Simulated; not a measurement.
## Run report: AlClF, geometry relaxation

AlClF, multiplicity 2, computed with wB97X-V/def2-SVP, UKS.

Figures and captions count atoms from 1; the log counts them from 0 in places.

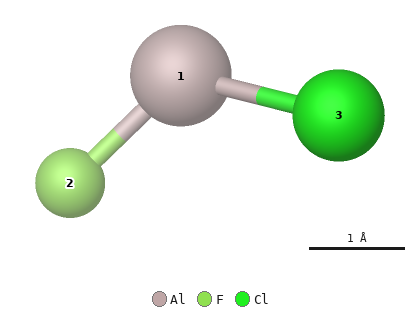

The structure as given in the input (ball-and-stick view, seen at a tilt; atoms are numbered from 1 in the order of the input). Sticks mark near contacts. Bond lengths as drawn: Al–Cl 2.06 Å and Al–F 1.63 Å.

**Results in brief**

- outcome: converged
- total energy: −802.120336 hartree
- basis functions: 50
- largest force: 0.004 eV/Å
- ⟨S²⟩: 0.751
- SCF solution under orbital rotations: stable
- dipole moment: 1.81 D
- hardware: 1 thread of Arm Neoverse V1, 24 GiB of memory available, shared host
- wall time: 31 s
- peak memory: 0.2 GiB

**Input file**
```yaml
crystal:
  periodic: [false, false, false]
  atoms:
    - {symbol: Al, position_ang: [0.694800, 0.033100, -0.933400]}
    - {symbol: F, position_ang: [1.379200, -1.268200, -1.642400]}
    - {symbol: Cl, position_ang: [1.050000, 1.913400, -1.707800]}
basis:
  gaussian:
    orbitals: def2-SVP
magnetization:
  spin_polarized: true
  initial_magnetization: 1
hamiltonian:
  xc: {name: wB97X-V}
relax: {}
```

Launch command:
```bash
dft run job.yaml --threads 1 --pin off --max-ram 3480MiB --events-out events.jsonl --progress --plain --runs-dir runs
```

**The program's output**
```
The last accepted step is kept in runs//last_step.txt (removed where the run ends without a failure and the disk answers)
Functional definition: wB97X-V
  name "wB97X-V"
  parameter omega = 0.3/bohr
  parameter cx = 0.167
  parameter cx1 = 0.603
  parameter cx2 = 1.194
  parameter css0 = 0.556
  parameter css1 = -0.257
  parameter cos0 = 1.219
  parameter cos1 = -1.850
  parameter b = 6.0
  parameter c = 0.01
  exchange = spin_sum(e_x_unif_sr(omega)*poly(b97_u_x, 1 - cx, cx1, cx2)) + cx*exact_x_sr(omega) + exact_x_lr(omega)
  correlation = spin_sum(e_c_pw_same_spin*poly(b97_u_same, css0, css1))
      + integral(e_c_pw_opposite_spin*poly(b97_u_opposite, cos0, cos1)) + vv10(b, c)
475 factors; integrals over basis functions are off by at most 3.0e-4 eV
147 factors; integrals over basis functions are off by at most 1.2e-6 eV
mean field evaluation 1: about -21824.1703 eV, gradient 2.5e1 eV
mean field evaluation 2: about -21823.9629 eV, gradient 3.1e1 eV
mean field evaluation 4: about -21826.7500 eV, gradient 9.1e-1 eV
mean field evaluation 8: about -21826.7718 eV, gradient 1.6e-2 eV
mean field evaluation 16: about -21826.7718 eV, gradient 2.9e-5 eV
mean field -21826.77182455 eV, -802.1190698348 hartree, gradient 2.9e-5 eV, S^2 0.751254; 0 other end points of the search recorded, 0 dependent functions left out
the calculation of the forces begins
reference -21826.77182450 eV, -802.1190698330 hartree; 20, 19 occupied and 30, 31 virtual orbitals, 475 factors
relax step   1: F+E_penalty+E_count = -21826.77182455 eV  Δ(F+E_penalty+E_count) = +0.000e0 eV  max|allowed force component| = 8.870e-1 eV/Å  Δτ_max = 0.0000 Å  (30 SCF iters, accepted)
these checks for a lower state are left out or cut short: starts, cluster_reference, orbital_swaps, neighbouring_geometries, increment
475 factors; integrals over basis functions are off by at most 3.1e-4 eV
147 factors; integrals over basis functions are off by at most 1.2e-6 eV
mean field -21826.80046510 eV, -802.1201223559 hartree, gradient 6.8e-5 eV, S^2 0.751397; 0 other end points of the search recorded, 0 dependent functions left out
the calculation of the forces begins
reference -21826.80046499 eV, -802.1201223518 hartree; 20, 19 occupied and 30, 31 virtual orbitals, 475 factors
relax step   2: F+E_penalty+E_count = -21826.80046510 eV  Δ(F+E_penalty+E_count) = -2.864e-2 eV  max|allowed force component| = 4.764e-1 eV/Å  Δτ_max = 0.0236 Å  (30 SCF iters, accepted)
these checks for a lower state are left out or cut short: starts, cluster_reference, orbital_swaps, neighbouring_geometries, increment
475 factors; integrals over basis functions are off by at most 3.2e-4 eV
147 factors; integrals over basis functions are off by at most 1.2e-6 eV
mean field -21826.80616933 eV, -802.1203319823 hartree, gradient 6.9e-5 eV, S^2 0.751431; 0 other end points of the search recorded, 0 dependent functions left out
the calculation of the forces begins
reference -21826.80616920 eV, -802.1203319776 hartree; 20, 19 occupied and 30, 31 virtual orbitals, 475 factors
relax step   3: F+E_penalty+E_count = -21826.80616933 eV  Δ(F+E_penalty+E_count) = -5.704e-3 eV  max|allowed force component| = 7.662e-2 eV/Å  Δτ_max = 0.0092 Å  (30 SCF iters, accepted)
these checks for a lower state are left out or cut short: starts, cluster_reference, orbital_swaps, neighbouring_geometries, increment
475 factors; integrals over basis functions are off by at most 3.2e-4 eV
147 factors; integrals over basis functions are off by at most 1.2e-6 eV
mean field evaluation 32: about -21826.8063 eV, gradient 9.6e-2 eV
mean field -21826.80628149 eV, -802.1203361041 hartree, gradient 6.0e-5 eV, S^2 0.751432; 0 other end points of the search recorded, 0 dependent functions left out
the calculation of the forces begins
reference -21826.80628136 eV, -802.1203360994 hartree; 20, 19 occupied and 30, 31 virtual orbitals, 475 factors
relax step   4: F+E_penalty+E_count = -21826.80628149 eV  Δ(F+E_penalty+E_count) = -1.122e-4 eV  max|allowed force component| = 3.560e-3 eV/Å  Δτ_max = 0.0015 Å  (24 SCF iters, accepted)
```

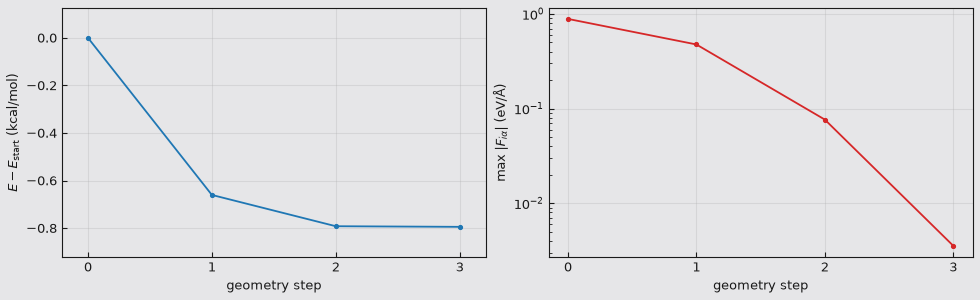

Progress of the relaxation, step by step (the first geometry is step 0 here and step 1 in the log).

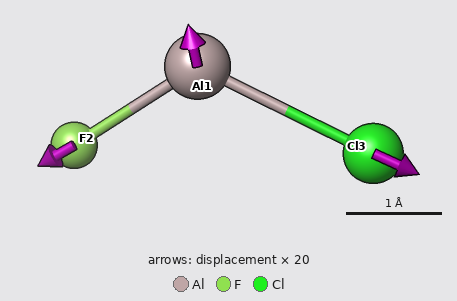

The starting structure with the displacements as pink arrows, magnified 20 times (ball-and-stick view, seen at a tilt). The two geometries are laid on each other by the best rigid fit. After 3 geometry steps the energy has fallen by 0.79 kcal/mol. Largest force component: 0.89 eV/Å at the start, 0.0036 eV/Å at the end. The atom that moves furthest after the best rigid fit is Cl3 (0.027 Å). By element the largest moves are Cl 0.027 Å, Al 0.024 Å, F 0.024 Å. Among the contacts that change: Al1–Cl3 2.064 → 2.106 Å, Al1–F2 1.632 → 1.666 Å. (Atoms are counted from 1 in the order of the input.)

```
475 factors; integrals over basis functions are off by at most 3.2e-4 eV
147 factors; integrals over basis functions are off by at most 1.2e-6 eV
mean field -21826.80628149 eV, -802.1203361041 hartree, gradient 6.0e-5 eV, S^2 0.751432; 1 other end points of the search recorded, 0 dependent functions left out
the calculation of the forces begins
reference -21826.80628136 eV, -802.1203360994 hartree; 20, 19 occupied and 30, 31 virtual orbitals, 475 factors
Total energy: -21826.80628136 eV, -802.1203360994 hartree
Atom 0 at     0.681139     0.027585    -0.914240 Å, force    -0.000691     0.003560     0.000359 eV/Å
Atom 1 at     1.388860    -1.287900    -1.652196 Å, force     0.000948    -0.001211    -0.001076 eV/Å
Atom 2 at     1.054001     1.938615    -1.717165 Å, force    -0.000256    -0.002348     0.000716 eV/Å
Dipole moment:    -0.221952    -0.034843     0.302584 e Å
```

**Trajectory as extended XYZ (Å, eV, eV/Å), 4 frames, from step=1 to step=4**
```
3
Properties=species:S:1:pos:R:3:forces:R:3 step=1 energy=-21826.77182
Al    0.6948    0.0331   -0.9334   -0.6332   0.2102   0.8140
F     1.3792   -1.2682   -1.6424    0.4895  -0.8870  -0.5140
Cl    1.0500    1.9134   -1.7078    0.1437   0.6768  -0.3000
3
Properties=species:S:1:pos:R:3:forces:R:3 step=2 energy=-21826.80047
Al    0.6860    0.0225   -0.9199   -0.2724   0.4435   0.2940
F     1.3845   -1.2794   -1.6477    0.2618  -0.4764  -0.2747
Cl    1.0536    1.9352   -1.7160    0.0106   0.0328  -0.0194
3
Properties=species:S:1:pos:R:3:forces:R:3 step=3 energy=-21826.80617
Al    0.6815    0.0264   -0.9145   -0.0311   0.0766   0.0294
F     1.3884   -1.2866   -1.6518    0.0338  -0.0630  -0.0352
Cl    1.0541    1.9385   -1.7173   -0.0027  -0.0136   0.0058
3
Properties=species:S:1:pos:R:3:forces:R:3 step=4 energy=-21826.80628
Al    0.6811    0.0276   -0.9142   -0.0007   0.0036   0.0004
F     1.3889   -1.2879   -1.6522    0.0009  -0.0012  -0.0011
Cl    1.0540    1.9386   -1.7172   -0.0003  -0.0023   0.0007
```
